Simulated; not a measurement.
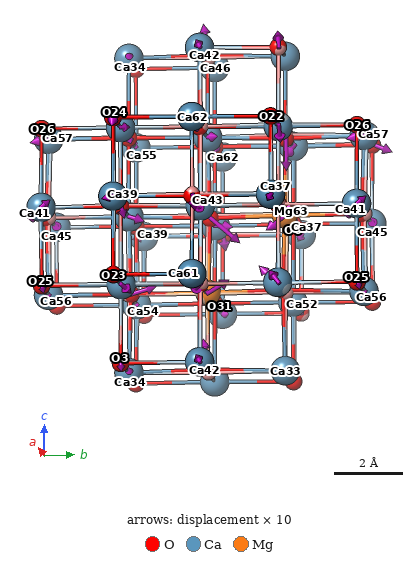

A relaxation of a crystal of O$_{32}$Ca$_{30}$Mg$_{2}$ (a generated structure, set up in P1). The starting structure is drawn faded, the final one solid; purple arrows show the displacements, magnified 10 times.

A ball-and-stick model of the atoms within 5.8 Å of the atom that moves most (axes of the cell of the calculation), seen from a free direction.

All numbers below come from DFT, PBEsol, PAW, plane waves. Settings: plane-wave cutoff 420 eV; k-point mesh 1 × 1 × 1; mesh shifted by (0.5, 0.5, 0.5); no spin polarisation; cell relaxed at fixed shape; force threshold 0.03 eV/Å; at most 80 steps.

Atoms of which element are displaced furthest, and by how much?

Answer. Oxygen: up to 0.13 Å, against 0.09 Å for magnesium.

What did the optimiser do to the structure, and how much energy did it gain?

Answer. Over 4 geometry steps the energy falls by 12.4 meV per atom. The largest force component goes from 0.81 to 0.0037 eV/Å. Pressure: −0.30 GPa at the start and 0.00 GPa at the end. The largest move relative to the cell is that of an O atom, 0.13 Å along [0 1 −1]. By element the largest moves are O 0.13 Å, Mg 0.09 Å, Ca 0.08 Å. Cell: a = b = c 9.469 → 9.451 Å (−0.2 %). Volume −0.6 %. Among the contacts that change: Mg–O 2.398 → 2.234 Å, Mg–O 2.414 → 2.272 Å, Mg–O 2.370 → 2.234 Å, Ca–O 2.351 → 2.474 Å. Bond angles that change, for instance: Ca–O–Ca 179.7° → 174.9°, O–Ca–O 91.4° → 86.7°, Ca–O–Mg 87.8° → 92.1°. The space group (tolerance 0.01 Å) goes from P1 (No. 1) to Cmmm (No. 65).

The run behind this (64 atoms in its input) took 5.4 s of wall time on one NVIDIA GB300 GPU, with 8 threads of Arm Neoverse V2. The host was shared, and the program was a development build.
